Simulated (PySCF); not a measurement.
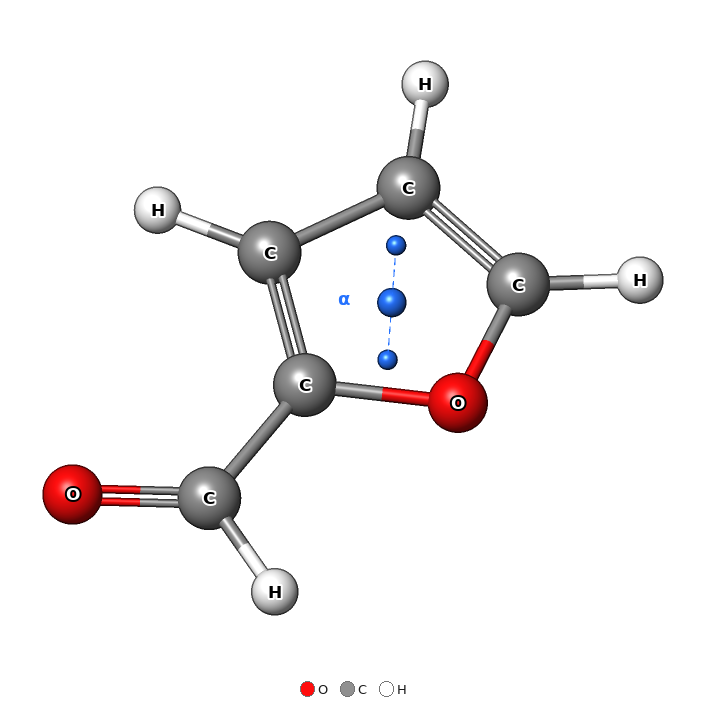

The small points mark where nucleus-independent chemical shifts (NICS) were computed: at the centre of each lettered ring and 1 Å above and below it. Computed geometry: GFN2-xTB optimisation. No frequency run is at hand to confirm it as a minimum. Properties computed with GIAO PBE0/pcSseg-1 NMR shielding, non-relativistic, gas phase (PySCF 2.14.0).

Give NICS(0), NICS(1) and the out-of-plane component NICS(1)zz for each ring (means of the two sides).

```csv
ring,members,NICS(0),NICS(1),NICS(1)zz
α,C4O,−11.7,−10.7,−26.9
```

Values in ppm.

What do the values say about the ring currents?

Answer. Ring α: diatropic, as in an aromatic ring. NICS is one index among several.

Run time: the PBE0/pcSseg-1 NMR shielding run behind this (11 atoms in its input) needed 9 s of wall time on one thread (processor not recorded).
